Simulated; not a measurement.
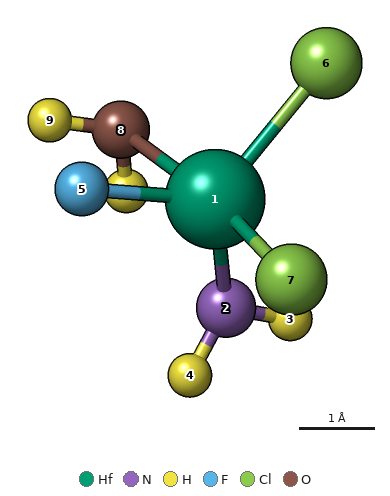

Figure 1. The structure as given in the input (ball-and-stick view, seen at a tilt; atoms are numbered from 1 in the order of the input). Sticks mark near contacts. Bond lengths as drawn: Cl–Hf 2.38 Å, F–Hf 1.93 Å, Hf–N 2.06 Å, Hf–O 2.40 Å, H–N 1.03 Å and H–O 0.98 to 0.99 Å.

Run report: HfNH$_{4}$Cl$_{2}$OF, nudged elastic band

- system: HfNH$_{4}$Cl$_{2}$OF
- method: RKS PBE-D4/def2-SVP

It belongs to a series of runs on one base structure; here: band between the two ends. Figures and captions count atoms from 1; the log counts them from 0 in places.

### Input
```yaml
crystal:
  periodic: [false, false, false]
  atoms:
    - { symbol: Hf, position_ang: [0.008025, 0.158344, 0.238334] }
    - { symbol: "N", position_ang: [-0.164594, -0.080537, 2.272603] }
    - { symbol: H, position_ang: [-1.055709, 0.050104, 2.76792] }
    - { symbol: H, position_ang: [0.38424, -0.7701, 2.801459] }
    - { symbol: F, position_ang: [1.835436, -0.00257, -0.376923] }
    - { symbol: Cl, position_ang: [-1.62652, 1.623294, -0.674382] }
    - { symbol: Cl, position_ang: [-0.770771, -1.942921, -0.556058] }
    - { symbol: O, position_ang: [1.039623, 2.147629, 1.09784] }
    - { symbol: H, position_ang: [1.992523, 2.231345, 0.896354] }
    - { symbol: H, position_ang: [0.976546, 1.84231, 2.033154] }
basis:
  gaussian: { orbitals: def2-SVP }
hamiltonian:
  xc: pbe
  dispersion: d4
neb:
  order_check: false
  images: 7
  f_tol: 0.03
  max_iterations: 60
  final_atoms:
    - { symbol: Hf, position_ang: [0.35371809, 0.4460344, 0.05141653] }
    - { symbol: "N", position_ang: [-0.35338517, 0.27739229, 2.38701332] }
    - { symbol: H, position_ang: [-1.29668437, 0.65517467, 2.55295963] }
    - { symbol: H, position_ang: [-0.34494476, -0.68797783, 2.7448451] }
    - { symbol: F, position_ang: [1.02257318, 0.66639928, -1.73957665] }
    - { symbol: Cl, position_ang: [-1.81671824, 1.42741086, -0.22366637] }
    - { symbol: Cl, position_ang: [0.59927757, -1.92953909, 0.26617006] }
    - { symbol: O, position_ang: [1.70350697, 1.54784441, 0.94178059] }
    - { symbol: H, position_ang: [2.45188495, 2.03110545, 0.55172889] }
    - { symbol: H, position_ang: [0.29957079, 0.82305356, 2.96762991] }
  initial_path:
    images:
      - { positions_ang: [[0.008025, 0.158344, 0.238334], [-0.164594, -0.080537, 2.272603], [-1.055709, 0.050104, 2.76792], [0.38424, -0.7701, 2.801459], [1.835436, -0.00257, -0.376923], [-1.62652, 1.623294, -0.674382], [-0.770771, -1.942921, -0.556058], [1.039623, 2.147629, 1.09784], [1.992523, 2.231345, 0.896354], [0.976546, 1.84231, 2.033154]] }
      - { positions_ang: [[0.01390763, 0.11876153, 0.17690624], [-0.1286871, -0.06334305, 2.34246651], [-1.01762789, -0.03789788, 2.84162284], [0.49810612, -0.50919864, 2.87638135], [1.85444125, 0.00759226, -0.43970986], [-1.51399873, 1.72685068, -0.7213309], [-0.85280269, -1.9757687, -0.63691949], [0.99607311, 2.13048726, 1.01507127], [1.90613359, 2.15332309, 1.01881584], [0.86325372, 1.70609146, 2.02699719]] }
      - { positions_ang: [[0.01979025, 0.07917906, 0.11547848], [-0.09278019, -0.0461491, 2.41233002], [-0.97954679, -0.12589977, 2.91532567], [0.61197223, -0.24829728, 2.9513037], [1.87344651, 0.01775452, -0.50249671], [-1.40147746, 1.83040735, -0.7682798], [-0.93483438, -2.0086164, -0.71778098], [0.95252321, 2.11334552, 0.93230255], [1.81974418, 2.07530119, 1.14127768], [0.74996144, 1.56987291, 2.02084039]] }
      - { positions_ang: [[0.02567288, 0.03959659, 0.05405072], [-0.05687329, -0.02895515, 2.48219353], [-0.94146568, -0.21390165, 2.98902851], [0.72583835, 0.01260408, 3.02622605], [1.89245176, 0.02791678, -0.56528357], [-1.28895619, 1.93396403, -0.81522869], [-1.01686607, -2.0414641, -0.79864247], [0.90897332, 2.09620377, 0.84953382], [1.73335476, 1.99727928, 1.26373952], [0.63666916, 1.43365437, 2.01468358]] }
      - { positions_ang: [[0.0315555, 1.412e-05, -0.00737704], [-0.02096638, -0.01176119, 2.55205704], [-0.90338457, -0.30190354, 3.06273134], [0.83970447, 0.27350543, 3.10114841], [1.91145701, 0.03807904, -0.62807043], [-1.17643492, 2.0375207, -0.86217759], [-1.09889776, -2.0743118, -0.87950396], [0.86542342, 2.07906203, 0.76676509], [1.64696535, 1.91925738, 1.38620136], [0.52337687, 1.29743583, 2.00852678]] }
      - { positions_ang: [[0.11209615, 0.11151919, 0.00732135], [-0.10407108, 0.06052718, 2.51079611], [-1.00170952, -0.06263398, 2.93528841], [0.54354216, 0.03313462, 3.01207258], [1.68923605, 0.1951591, -0.90594698], [-1.33650575, 1.88499324, -0.70254979], [-0.67435393, -2.03811862, -0.59308546], [1.07494431, 1.94625763, 0.81051896], [1.84819525, 1.94721939, 1.17758324], [0.46742535, 1.17884026, 2.24830256]] }
      - { positions_ang: [[0.19263679, 0.22302426, 0.02201975], [-0.18717578, 0.13281555, 2.46953518], [-1.10003447, 0.17663557, 2.80784548], [0.24737986, -0.2072362, 2.92299675], [1.46701509, 0.35223916, -1.18382354], [-1.49657658, 1.73246578, -0.54292198], [-0.24981009, -2.00192545, -0.30666695], [1.28446519, 1.81345322, 0.85427284], [2.04942515, 1.97518141, 0.96896513], [0.41147383, 1.0602447, 2.48807835]] }
      - { positions_ang: [[0.27317744, 0.33452933, 0.03671814], [-0.27028047, 0.20510392, 2.42827425], [-1.19835942, 0.41590512, 2.68040256], [-0.04878245, -0.44760702, 2.83392092], [1.24479413, 0.50931922, -1.4617001], [-1.65664741, 1.57993832, -0.38329418], [0.17473374, -1.96573227, -0.02024844], [1.49398608, 1.68064882, 0.89802671], [2.25065505, 2.00314343, 0.76034701], [0.35552231, 0.94164913, 2.72785413]] }
      - { positions_ang: [[0.35371809, 0.4460344, 0.05141653], [-0.35338517, 0.27739229, 2.38701332], [-1.29668437, 0.65517467, 2.55295963], [-0.34494476, -0.68797783, 2.7448451], [1.02257318, 0.66639928, -1.73957665], [-1.81671824, 1.42741086, -0.22366637], [0.59927757, -1.92953909, 0.26617006], [1.70350697, 1.54784441, 0.94178059], [2.45188495, 2.03110545, 0.55172889], [0.29957079, 0.82305356, 2.96762991]] }
```

Launch command:
```bash
dft run input.yaml --threads 4 --pin off --max-ram 5120MiB --backend cpu --events-out ev --progress --plain --runs-dir out
```

### Output
```
Engine: dft, aarch64-unknown-linux-gnu
Functional definition: PBE
  parameter kappa = 0.804
  parameter beta = 0.06672455060314922
  exchange = pbe_x(kappa = kappa, mu = beta*pi^2/3)
  correlation = pbe_c(beta = beta)
1399 factors; their error is unknown
mean field evaluation 1: about -32637.0207 eV, gradient 8.6e1 eV
mean field evaluation 2: about -32539.2787 eV, gradient 2.1e2 eV
mean field evaluation 4: about -32649.8190 eV, gradient 2.2e1 eV
mean field evaluation 8: about -32650.7842 eV, gradient 2.1e-1 eV
mean field evaluation 16: about -32650.6809 eV, gradient 1.9e-3 eV
mean field -32650.68091438 eV, -1199.8903921769 hartree, gradient 2.1e-5 eV, S^2 0.000000; 0 other end points of the search recorded, 0 dependent functions left out
the calculation of the forces begins
reference -32650.68099723 eV, -1199.8903952219 hartree; 37, 37 occupied and 93, 93 virtual orbitals, 1399 factors
1399 factors; their error is unknown
mean field evaluation 32: about -32651.8980 eV, gradient 1.3e-1 eV
mean field -32651.79477858 eV, -1199.9313259314 hartree, gradient 2.9e-5 eV, S^2 0.000000; 0 other end points of the search recorded, 0 dependent functions left out
[... from here on the field's lines of each further geometry are left out, up to the last ...]
NEB iter   1: max|band force component| = 2.607e1 eV/Å  barrier→ = 6.3936 eV  barrier← = 7.5111 eV  Δτ_max = 0.2000 Å  (285 SCF iters)
NEB iter   2: max|band force component| = 2.373e0 eV/Å  barrier→ = 1.4604 eV  barrier← = 2.5779 eV  Δτ_max = 0.2000 Å  (269 SCF iters)
NEB iter   3: max|band force component| = 1.826e0 eV/Å  barrier→ = 0.6739 eV  barrier← = 1.7914 eV  Δτ_max = 0.2000 Å  (248 SCF iters)
NEB iter   4: max|band force component| = 1.843e0 eV/Å  barrier→ = 0.3546 eV  barrier← = 1.4721 eV  Δτ_max = 0.1978 Å  (249 SCF iters)
NEB iter   5: max|band force component| = 2.570e0 eV/Å  barrier→ = 0.2930 eV  barrier← = 1.4105 eV  Δτ_max = 0.1032 Å  (245 SCF iters)
NEB iter   6: max|band force component| = 1.601e0 eV/Å  barrier→ = 0.1582 eV  barrier← = 1.2757 eV  Δτ_max = 0.1015 Å  (232 SCF iters)
NEB iter   7: max|band force component| = 9.825e-1 eV/Å  barrier→ = 0.1319 eV  barrier← = 1.2494 eV  Δτ_max = 0.1003 Å  (242 SCF iters)
NEB iter   8: max|band force component| = 9.390e-1 eV/Å  barrier→ = 0.1489 eV  barrier← = 1.2663 eV  Δτ_max = 0.1011 Å  (249 SCF iters)
NEB iter   9: max|band force component| = 1.282e0 eV/Å  barrier→ = 0.1582 eV  barrier← = 1.2757 eV  Δτ_max = 0.0500 Å  (234 SCF iters)
NEB iter  10: max|band force component| = 4.165e-1 eV/Å  barrier→ = 0.1449 eV  barrier← = 1.2624 eV  CI = image 2  Δτ_max = 0.1005 Å  (214 SCF iters)
NEB iter  11: max|band force component| = 1.985e-1 eV/Å  barrier→ = 0.1287 eV  barrier← = 1.2462 eV  CI = image 2  Δτ_max = 0.1976 Å  (218 SCF iters)
NEB iter  12: max|band force component| = 3.784e-1 eV/Å  barrier→ = 0.1047 eV  barrier← = 1.2222 eV  CI = image 2  Δτ_max = 0.1002 Å  (227 SCF iters)
NEB iter  13: max|band force component| = 3.162e-1 eV/Å  barrier→ = 0.0991 eV  barrier← = 1.2166 eV  CI = image 2  Δτ_max = 0.1003 Å  (220 SCF iters)
NEB iter  14: max|band force component| = 6.845e-1 eV/Å  barrier→ = 0.0971 eV  barrier← = 1.2146 eV  CI = image 2  Δτ_max = 0.0502 Å  (219 SCF iters)
NEB iter  15: max|band force component| = 9.950e-2 eV/Å  barrier→ = 0.0952 eV  barrier← = 1.2127 eV  CI = image 2  Δτ_max = 0.0411 Å  (215 SCF iters)
NEB iter  16: max|band force component| = 4.852e-2 eV/Å  barrier→ = 0.0945 eV  barrier← = 1.2120 eV  CI = image 2  Δτ_max = 0.0337 Å  (213 SCF iters)
NEB iter  17: max|band force component| = 4.934e-2 eV/Å  barrier→ = 0.0937 eV  barrier← = 1.2112 eV  CI = image 2  Δτ_max = 0.0169 Å  (215 SCF iters)
NEB iter  18: max|band force component| = 3.448e-2 eV/Å  barrier→ = 0.0935 eV  barrier← = 1.2110 eV  CI = image 2  Δτ_max = 0.0169 Å  (220 SCF iters)
NEB iter  19: max|band force component| = 5.138e-2 eV/Å  barrier→ = 0.0934 eV  barrier← = 1.2109 eV  CI = image 2  Δτ_max = 0.0085 Å  (216 SCF iters)
the calculation of the forces begins
reference -32651.79554483 eV, -1199.9313540905 hartree; 37, 37 occupied and 93, 93 virtual orbitals, 1399 factors
1399 factors; their error is unknown
mean field evaluation 1344: about -32650.5885 eV, gradient 3.4e-1 eV
mean field -32650.58858406 eV, -1199.8869991003 hartree, gradient 1.9e-5 eV, S^2 0.000000; 1 other end points of the search recorded, 0 dependent functions left out
the calculation of the forces begins
reference -32650.58866514 eV, -1199.8870020799 hartree; 37, 37 occupied and 93, 93 virtual orbitals, 1399 factors
NEB iter  20: max|band force component| = 1.159e-2 eV/Å  barrier→ = 0.0934 eV  barrier← = 1.2109 eV  CI = image 2  Δτ_max = 0.0000 Å  (581 SCF iters)
```

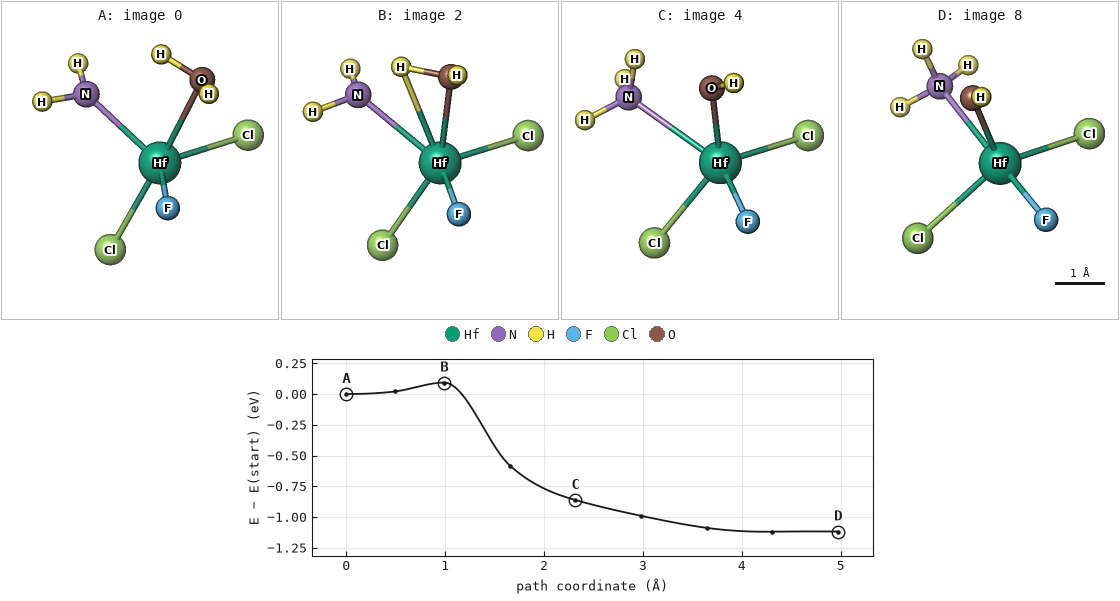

Figure 2. Images of the last band (counted from 0; ball-and-stick, seen at a tilt) above the energy along the path; the line is a cubic interpolation that uses the forces. The highest image is number 2, 0.093 eV above the start and 1.211 eV above the end (the climbing image); the end lies 1.117 eV below the start. The path is 4.97 Å long. The band converged in 20 iterations.

```
Total energy: -32650.83561734 eV, -1199.8960774058 hartree
Atom 0 at     0.063140     0.285384     0.121287 Å, force    -0.003286    -0.000980    -0.002828 eV/Å
Atom 1 at    -0.070118     0.121948     2.289704 Å, force     0.000360     0.001346    -0.001697 eV/Å
Atom 2 at    -0.997575     0.221749     2.727082 Å, force     0.001708     0.000566     0.000506 eV/Å
Atom 3 at     0.371685    -0.690578     2.741484 Å, force    -0.001040    -0.000733     0.000756 eV/Å
Atom 4 at     1.742237     0.110932    -0.797038 Å, force     0.001255     0.001213     0.000289 eV/Å
Atom 5 at    -1.615107     1.616168    -0.877406 Å, force    -0.000384    -0.000736     0.000572 eV/Å
Atom 6 at    -0.693752    -1.941979    -0.230754 Å, force     0.001055    -0.000431    -0.000051 eV/Å
Atom 7 at     1.070680     1.951002     1.229842 Å, force    -0.000473     0.002157    -0.000348 eV/Å
Atom 8 at     1.996173     2.253297     1.203042 Å, force     0.003300    -0.001803    -0.001262 eV/Å
Atom 9 at     0.751436     1.328975     2.093058 Å, force    -0.002495    -0.000598     0.004062 eV/Å
Dipole moment:     0.367027     0.263026     0.836487 e Å
this run last wrote the band of iteration 20 to [file]
```

### The last band as extended XYZ (Å, eV, eV/Å)
```
10
Properties=species:S:1:pos:R:3:forces:R:3 image=0 energy=-32650.92893
Hf    0.0080    0.1583    0.2383   -0.0037  -0.0054  -0.0078
N    -0.1646   -0.0805    2.2726    0.0241   0.0039  -0.0257
H    -1.0557    0.0501    2.7679   -0.0207  -0.0011   0.0138
H     0.3842   -0.7701    2.8015    0.0029  -0.0047   0.0111
F     1.8354   -0.0026   -0.3769   -0.0011   0.0032   0.0110
Cl   -1.6265    1.6233   -0.6744   -0.0025   0.0025   0.0005
Cl   -0.7708   -1.9429   -0.5561   -0.0004   0.0009  -0.0012
O     1.0396    2.1476    1.0978   -0.0025   0.0015   0.0125
H     1.9925    2.2313    0.8964   -0.0039  -0.0092   0.0034
H     0.9765    1.8423    2.0332    0.0078   0.0082  -0.0177
10
Properties=species:S:1:pos:R:3:forces:R:3 image=1 energy=-32650.90726
Hf    0.0193    0.1996    0.1837   -0.0115  -0.0165   0.0141
N    -0.1021    0.0191    2.2647   -0.0068  -0.0242  -0.0114
H    -0.9990    0.1692    2.7472   -0.0021  -0.0104   0.0035
H     0.3773   -0.7440    2.7601   -0.0037  -0.0126   0.0047
F     1.7841    0.0498   -0.5778    0.0117  -0.0102   0.0451
Cl   -1.6214    1.6069   -0.7879    0.0001   0.0014   0.0200
Cl   -0.7503   -1.9725   -0.3894   -0.0110  -0.0051  -0.0360
O     1.0379    2.0916    1.1792   -0.0155   0.0309  -0.0125
H     1.9964    2.2476    1.0826    0.0065  -0.0072  -0.0171
H     0.8766    1.5896    2.0379    0.0323   0.0538  -0.0104
10
Properties=species:S:1:pos:R:3:forces:R:3 image=2 energy=-32650.83554
Hf    0.0631    0.2854    0.1213   -0.0033  -0.0010  -0.0028
N    -0.0701    0.1219    2.2897    0.0004   0.0013  -0.0017
H    -0.9976    0.2217    2.7271    0.0017   0.0006   0.0005
H     0.3717   -0.6906    2.7415   -0.0010  -0.0007   0.0008
F     1.7422    0.1109   -0.7970    0.0013   0.0012   0.0003
Cl   -1.6151    1.6162   -0.8774   -0.0004  -0.0007   0.0006
Cl   -0.6938   -1.9420   -0.2308    0.0011  -0.0004  -0.0001
O     1.0707    1.9510    1.2298   -0.0005   0.0022  -0.0003
H     1.9962    2.2533    1.2030    0.0033  -0.0018  -0.0013
H     0.7514    1.3290    2.0931   -0.0025  -0.0006   0.0041
10
Properties=species:S:1:pos:R:3:forces:R:3 image=3 energy=-32651.51019
Hf    0.1853    0.4223    0.0583    0.1494   0.1735  -0.0798
N    -0.1020    0.1545    2.3388   -0.0168   0.0357   0.0629
H    -1.0386    0.2570    2.7490   -0.0287   0.0180   0.0421
H     0.3414   -0.6704    2.7629   -0.0007   0.0221   0.0231
F     1.7700    0.0829   -0.9615    0.0232  -0.0028  -0.2248
Cl   -1.5663    1.6603   -0.9441    0.0204   0.0296  -0.0584
Cl   -0.6477   -1.8466   -0.1049    0.0851   0.1058   0.1628
O     1.1585    1.8708    1.1122    0.0853  -0.0863  -0.1505
H     2.0252    2.3009    1.0483    0.0131   0.0858  -0.2127
H     0.4930    1.0251    2.4412   -0.3302  -0.3814   0.4353
10
Properties=species:S:1:pos:R:3:forces:R:3 image=4 energy=-32651.79074
Hf    0.2680    0.4566    0.0519    0.0295   0.0193  -0.0010
N    -0.2066    0.1926    2.3694   -0.0375   0.0113   0.0122
H    -1.1790    0.2383    2.7020   -0.0457  -0.0194  -0.0140
H     0.1948   -0.6756    2.7501   -0.0409  -0.0049  -0.0065
F     1.6959    0.1578   -1.1961   -0.0295   0.0435  -0.0978
Cl   -1.4852    1.7167   -0.9250    0.0159   0.0165   0.0189
Cl   -0.4709   -1.8523    0.0840    0.0799  -0.0028   0.0688
O     1.3580    1.7528    1.1118    0.0631  -0.0436   0.0052
H     2.1170    2.2771    0.8066    0.0271  -0.0006  -0.0959
H     0.3267    0.9929    2.7457   -0.0618  -0.0193   0.1101
10
Properties=species:S:1:pos:R:3:forces:R:3 image=5 energy=-32651.91894
Hf    0.3063    0.4616    0.0486    0.0154  -0.0022  -0.0033
N    -0.2847    0.2372    2.3789   -0.0322   0.0153   0.0049
H    -1.2769    0.2249    2.6519   -0.0321   0.0052  -0.0194
H     0.1247   -0.6331    2.7482   -0.0296   0.0122  -0.0008
F     1.5268    0.3529   -1.4339   -0.0375   0.0443  -0.0555
Cl   -1.5772    1.6900   -0.7084   -0.0135  -0.0011   0.0498
Cl   -0.1216   -1.9139    0.1868    0.0853  -0.0119   0.0249
O     1.5112    1.6460    1.0825    0.0446  -0.0324  -0.0007
H     2.2330    2.1669    0.6887    0.0390  -0.0375  -0.0268
H     0.1773    1.0246    2.8570   -0.0393   0.0083   0.0270
10
Properties=species:S:1:pos:R:3:forces:R:3 image=6 energy=-32652.01687
Hf    0.3303    0.4550    0.0452    0.0122  -0.0039  -0.0032
N    -0.3381    0.2800    2.3783   -0.0135   0.0031  -0.0034
H    -1.3449    0.2441    2.5891   -0.0179   0.0133  -0.0158
H     0.0739   -0.5713    2.7866   -0.0160   0.0096   0.0060
F     1.2717    0.5284   -1.6323   -0.0320   0.0271  -0.0260
Cl   -1.6818    1.6413   -0.4229   -0.0124  -0.0078   0.0401
Cl    0.1875   -1.9398    0.2328    0.0554  -0.0030   0.0066
O     1.6595    1.5266    1.0208    0.0250  -0.0213  -0.0036
H     2.3992    2.0115    0.6149    0.0292  -0.0278  -0.0050
H     0.0615    1.0810    2.8878   -0.0301   0.0106   0.0043
10
Properties=species:S:1:pos:R:3:forces:R:3 image=7 energy=-32652.04754
Hf    0.3598    0.4613    0.0545   -0.0065  -0.0004  -0.0121
N    -0.3794    0.2979    2.3785    0.0013  -0.0083   0.0041
H    -1.4035    0.3447    2.4749    0.0066  -0.0030   0.0023
H    -0.0728   -0.5711    2.8383    0.0110   0.0017  -0.0038
F     0.9782    0.6682   -1.7565    0.0072  -0.0079   0.0123
Cl   -1.7676    1.5526   -0.1700    0.0038   0.0032  -0.0078
Cl    0.5251   -1.9220    0.2465   -0.0153   0.0006  -0.0022
O     1.7821    1.4694    0.9324    0.0011   0.0041   0.0081
H     2.5888    1.8768    0.5747   -0.0094   0.0063  -0.0003
H     0.0080    1.0791    2.9269    0.0002   0.0038  -0.0008
10
Properties=species:S:1:pos:R:3:forces:R:3 image=8 energy=-32652.04642
Hf    0.3537    0.4460    0.0514    0.0017   0.0017   0.0009
N    -0.3534    0.2774    2.3870   -0.0002   0.0003   0.0017
H    -1.2967    0.6552    2.5530    0.0017  -0.0011  -0.0002
H    -0.3449   -0.6880    2.7448   -0.0006   0.0018  -0.0011
F     1.0226    0.6664   -1.7396    0.0000  -0.0003   0.0000
Cl   -1.8167    1.4274   -0.2237    0.0016  -0.0005   0.0016
Cl    0.5993   -1.9295    0.2662    0.0002   0.0019   0.0010
O     1.7035    1.5478    0.9418   -0.0009  -0.0011  -0.0029
H     2.4519    2.0311    0.5517   -0.0009  -0.0007   0.0003
H     0.2996    0.8231    2.9676   -0.0025  -0.0019  -0.0013
```

### Summary

| quantity | value |
| --- | --- |
| outcome | converged |
| highest image above the start | 0.093 eV |
| highest image above the end | 1.211 eV |
| hardware | 4 threads of Arm Neoverse V2, 24 GiB of memory available, shared host |
| wall time | 4.9 min (CPU time 18 min) |
| peak memory | 0.2 GiB |

Whether the highest image is a saddle point, and of what order, was not checked.
